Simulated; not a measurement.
# A van 't Hoff estimate for GaBr3 + CHF3 ⇌ GaHBr2 + CBrF3

Species: GaBr3 (gallium tribromide) `[Br][Ga]([Br])[Br]`, singlet; CHF3 (trifluoromethane) `FC(F)F`, singlet; GaHBr2 `[Br][GaH][Br]`, singlet; CBrF3 `FC(F)(F)Br`, singlet. The partners trade Br for H: Ga–Br and C–H bonds give way to Ga–H and C–Br.

The electronic reaction energy at CCSD(T)/def2-TZVPP is +201.2 kJ/mol. Shapes: PBE0-D4/def2-TZVP. Programs: an electronic-structure code. Enthalpy and entropy come from rigid-rotor, harmonic-oscillator sums on unscaled PBE0-D4/def2-TZVP wavenumbers, ideal gases at 1 bar. Symmetry numbers: GaBr3 6, CHF3 3, GaHBr2 2, CBrF3 3. R = 8.3145 J/(mol K).

```
T (K)  ΔH (kJ/mol)  ΔS (J/(mol K))
  700       +190.0            +6.8
 1000       +191.9            +9.1
 1300            ?               ?
```

**Question.** Work out ln K at 700 and 1000 K, and from these estimate it at 1300 K.

**Answer.** 
1. 700 K: ΔG = +190.0 − 700 × (+6.8)/1000 = +185.2 kJ/mol; ln K = −ΔG/RT = -31.82.
2. 1000 K: ΔG = +191.9 − 1000 × (+9.1)/1000 = +182.8 kJ/mol; ln K = −ΔG/RT = -21.99.
3. Slope against 1000/T: (-21.99 − (-31.82))/(1.0000 − 1.4286) = -22.94, that is −ΔH/R with ΔH near +191 kJ/mol.
4. 1300 K: ln K = -31.82 + (-22.94) × (0.7692 − 1.4286) = -16.69.

The full sums give ΔH = +193.3 kJ/mol, ΔS = +10.4 J/(mol K), ΔG = +179.8 kJ/mol and ln K = -16.63 at 1300 K, so the line is off by -0.06 in ln K; without rounding the miss is -0.05, from the change of ΔH with temperature. The reactants are favoured over this whole range. An error of 10 kJ/mol in the energy moves ln K by 0.9 at 1300 K. Soft modes are treated as harmonic, which can err either way at these temperatures; the lowest are those of GaBr3 (81 cm⁻¹), GaHBr2 (92 cm⁻¹). Relativity is left out for Br, Ga. Outer-core shells of Br, Ga are correlated, in sets that cover them unevenly.

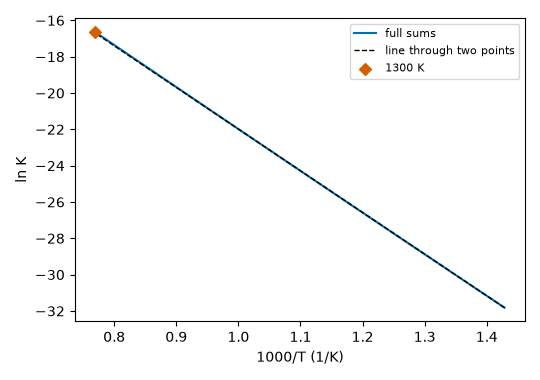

The van 't Hoff plot.

Wall-clock times with 4 to 5 atoms in the input: CCSD(T)/def2-TZVPP single point (4 runs), 4.3 s to 1.8 min each; PBE0-D4/def2-TZVP vibrational analysis (4 runs), 11 to 71 s each. They ran on 2 to 4 threads of Arm Neoverse V2 (where recorded). Launch command of the longest: `dft run in.yaml --threads 4 --pin off --events-out ev --progress --plain --max-ram 10444MiB`. The times give a sense of scale, and aren't a controlled comparison. Some hosts were shared with other jobs. The program was a development build.
